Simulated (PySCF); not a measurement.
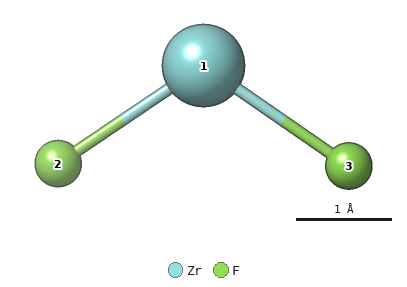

Figure 1. The structure as given in the input (ball-and-stick view, seen at an oblique angle; atoms are numbered from 1 in the order of the input). Sticks mark near contacts. Bond lengths as drawn: F–Zr 1.86 Å.

# Frequency calculation, with input and output: ZrF2

- system: ZrF2
- method: RKS-based PBE0, Zr def2-TZVP with ECP28, F def2-TZVP; non-relativistic Hamiltonian with a scalar-relativistic core potential; density fitting (PySCF 2.14.0)

The program's output:
```
init E= -246.696012411651
  HOMO = -0.191717838537087  LUMO = -0.105447910916932  gap/eV = 2.34752
cycle= 1 E= -246.696012411652  delta_E= -6.25e-13  |g|= 8.9e-06  |ddm|= 1.76e-05
  HOMO = -0.191716795206588  LUMO = -0.105446485552565  gap/eV = 2.34753
Extra cycle  E= -246.696012411609  delta_E= 4.26e-11  |g|= 1.88e-05  |ddm|= 1.84e-05
converged SCF energy = -246.696012411609
```

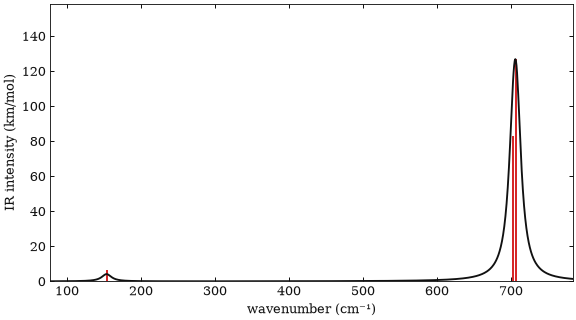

Figure 2. Harmonic infrared spectrum, unscaled: sticks (degenerate modes added up, dark ones marked on the axis) with a Lorentzian envelope of 16 cm⁻¹ full width, scaled to the tallest stick. 3 modes from 154 to 707 cm⁻¹, none imaginary. The strongest line is at 707 cm⁻¹ (127 km/mol). All modes, in cm⁻¹ (km/mol): 154 (6.4), 703 (83), 707 (127).

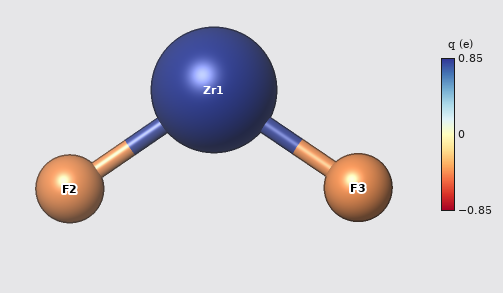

Figure 3. Mulliken charges, as the colour of each atom (ball-and-stick view, seen on its broad side; atoms are numbered from 1 in the order of the input). By element: Zr +0.81 and F −0.40 e.

This output came from the following input.

Input file:
```python
from pyscf import gto, scf, dft
mol = gto.M(atom='''
Zr     0.000000     0.000000    -0.309147
F      1.539999     0.000000     0.738197
F     -1.539999     0.000000     0.738197''',
    basis={'Zr': 'def2-TZVP', 'F': 'def2-TZVP'},
    ecp={'Zr': 'def2-TZVP'},
    charge=0, spin=0)
mf = dft.RKS(mol, xc='PBE0')
mf.grids.atom_grid = (75, 302)
aux = {'Zr': 'def2-universal-JKFIT', 'F': 'def2-universal-JKFIT'}
mf = mf.density_fit(auxbasis=aux)
mf.conv_tol = 1e-09
mf.diis_space = 10
mf.max_cycle = 60
mf.verbose = 4
mf.kernel()
```

The script is an equivalent of the set-up of the self-consistent field. The run itself was carried out by a driver, which started from the orbitals of the step before it where there was one and computed the further properties.

Run as:
```bash
OMP_NUM_THREADS=2 python axn.py task.json out
```

Summary:

```csv
quantity,value
outcome,converged
total energy,−246.696012 hartree
HOMO,−5.22 eV
LUMO,−2.87 eV
zero-point energy,0.003564 hartree
dipole moment,1.77 D
"wavenumbers, lowest and highest",154 and 707 cm⁻¹
hardware,"2 threads of Arm Neoverse V1, 24 GiB of memory available, shared host"
wall time,30 s (CPU time 52 s)
peak memory,1 GiB
```
